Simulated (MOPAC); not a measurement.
## Run report: C₃H₁₁BrSi₂, optimise calculation

The run: optimise calculation of C₃H₁₁BrSi₂, SMILES C[SiH](C)[SiH2]CBr. Method and program: PM6-DH+, closed shell, dispersion DH+, COSMO solvent hexane (MOPAC 23.2.5).

The geometry: force field.

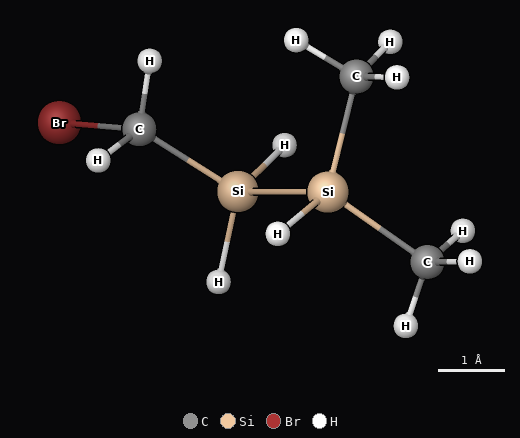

*The structure (ball-and-stick view, seen at a tilt).*

### The input (mol.mop)
```
PM6-DH+ ITRY=79 AM1 EPS=1.88 CYCLES=30 GNORM=0.1 AUX(PRECISION=9) THREADS=1
C3H11BrSi2

C      1.231700 1    -1.974500 1    -0.980300 1
Si     0.831300 1    -0.221700 1    -0.378700 1
C      0.301200 1     0.921800 1    -1.763400 1
Si    -0.821300 1    -0.304300 1     1.166700 1
C     -1.146800 1     1.367600 1     1.814200 1
Br    -2.610700 1     1.387000 1     3.122600 1
H      0.333900 1    -2.362500 1    -1.479000 1
H      2.039500 1    -1.906300 1    -1.726300 1
H      1.478500 1    -2.578600 1    -0.131700 1
H      2.046100 1     0.328900 1     0.317800 1
H      0.121200 1     1.929400 1    -1.355200 1
H      1.146500 1     1.006800 1    -2.482600 1
H     -0.616400 1     0.589400 1    -2.272900 1
H     -2.134900 1    -0.812100 1     0.491800 1
H     -0.521900 1    -1.294100 1     2.245000 1
H     -0.272500 1     1.795600 1     2.388300 1
H     -1.424300 1     2.127300 1     1.063900 1
```

Hardware: 1 thread of Arm Neoverse N1, 98 GiB of memory available, shared host.

Command:
```bash
mopac mol.mop
```

### What the program printed
```
MOPAC v23.2.5
AM1 CALCULATION RESULTS

 *  AM1        - The AM1 Hamiltonian to be used
 *  PM6-DH+    - CORRECT DISPERSION AND HYDROGEN BOND TERMS USING PM6-DH+
 *  EPS=1.88   - USE COSMO IMPLICIT SOLVATION MODEL
 *  THREADS=1  - MULTI-THREADING NOT USED
 *  CYCLES=    - DO A MAXIMUM OF 30 STEPS
 *  GNORM      - EXIT WHEN GRADIENT NORM DROPS BELOW 0.100
 *  ITRY=      - DO A MAXIMUM OF    79 ITERATIONS FOR SCF
 *  AUX        - OUTPUT AUXILIARY INFORMATION

           ONLY ONE OF MNDO, MNDOD, AM1, PM3, RM1, PM6, PM7, PM8, AND INDO ALLOWED

          IMPOSSIBLE OPTION REQUESTED
 *
 *  Errors detected in keywords.  Job stopped here to avoid wasting time.
 *

 *                                                                            *
 *     Error and normal termination messages reported in this calculation     *
 *                                                                            *
 * IMPOSSIBLE OPTION REQUESTED                                                *
 * JOB ENDED NORMALLY                                                         *
 *                                                                            *

 TOTAL JOB TIME:             0.00 SECONDS

 == MOPAC DONE ==
```

### Outcome

- outcome: refused by the program

Some settings of this run were drawn to be unusual or wrong. The program refused the input: “IMPOSSIBLE OPTION REQUESTED”
